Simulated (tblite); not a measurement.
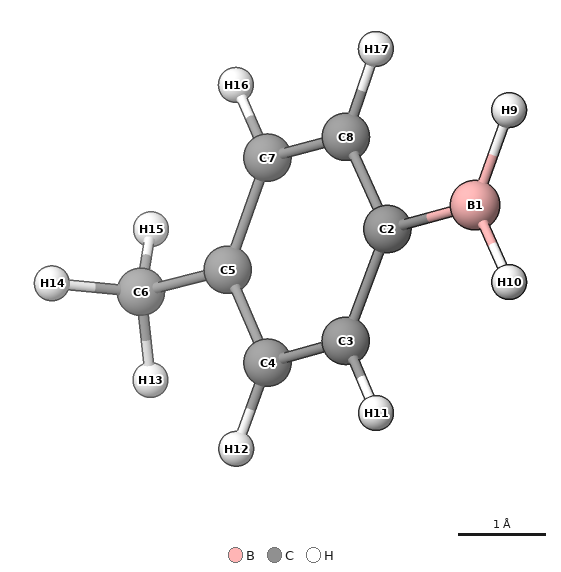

This is the input geometry for a relaxation of C₇H₉B. Style: ball-and-stick. Shown from a free direction.

Level of theory: GFN2-xTB geometry optimisation, gas phase in tblite.

```xyz
17

B    -3.1181    0.0110   -0.1502
C    -1.5649    0.0098   -0.0907
C    -0.8266    1.1705   -0.3531
C     0.5605    1.1738   -0.3033
C     1.2480   -0.0147    0.0376
C     2.7404   -0.0113    0.1322
C     0.5223   -1.1736    0.3191
C    -0.8693   -1.1650    0.2657
H    -3.7360   -0.9716    0.0854
H    -3.7119    1.0013   -0.4309
H    -1.3507    2.0917   -0.6171
H     1.1023    2.0762   -0.4993
H     3.1813    0.7267   -0.5606
H     3.0466    0.2565    1.1676
H     3.1538   -1.0037   -0.1107
H     1.0328   -2.0884    0.6102
H    -1.4173   -2.0773    0.4881
```

Question: What does the optimiser find from here?

Answer: The largest move after the best rigid fit is that of H16, 0.032 Å. By element the largest moves are H 0.032 Å, C 0.027 Å, B 0.005 Å. Near-neighbour distances that change, for instance: C4–C5 1.415 → 1.391 Å, C6–H14 1.112 → 1.091 Å, B1–H10 1.188 → 1.170 Å, C6–H13 1.104 → 1.088 Å. Among the angles between lasting bonds that change: C3–C2–C8 118.5° → 116.5°. After 16 geometry steps the energy has fallen by 0.065 eV. The run took 0.07 s on 1 thread of Arm Neoverse V2 (shared host).

History of the run:

```tsv
step	E − E(0), eV
0	0.0000
1	-0.0364
2	-0.0516
3	-0.0614
4	-0.0630
5	-0.0640
6	-0.0642
7	-0.0644
8	-0.0646
9	-0.0646
10	-0.0647
11	-0.0648
12	-0.0649
13	-0.0649
14	-0.0649
15	-0.0649
16	-0.0649
```

Final geometry:

```xyz
17

B    -3.1227    0.0125   -0.1484
C    -1.5828    0.0069   -0.0787
C    -0.8260    1.1562   -0.3507
C     0.5524    1.1511   -0.2903
C     1.2453   -0.0070    0.0472
C     2.7396   -0.0092    0.1338
C     0.5139   -1.1578    0.3231
C    -0.8644   -1.1491    0.2609
H    -3.7249   -0.9642    0.0821
H    -3.6955    0.9931   -0.4306
H    -1.3399    2.0691   -0.6164
H     1.1061    2.0543   -0.5077
H     3.1702    0.7219   -0.5469
H     3.0519    0.2497    1.1465
H     3.1417   -0.9925   -0.0998
H     1.0373   -2.0664    0.5875
H    -1.4092   -2.0568    0.4782
```
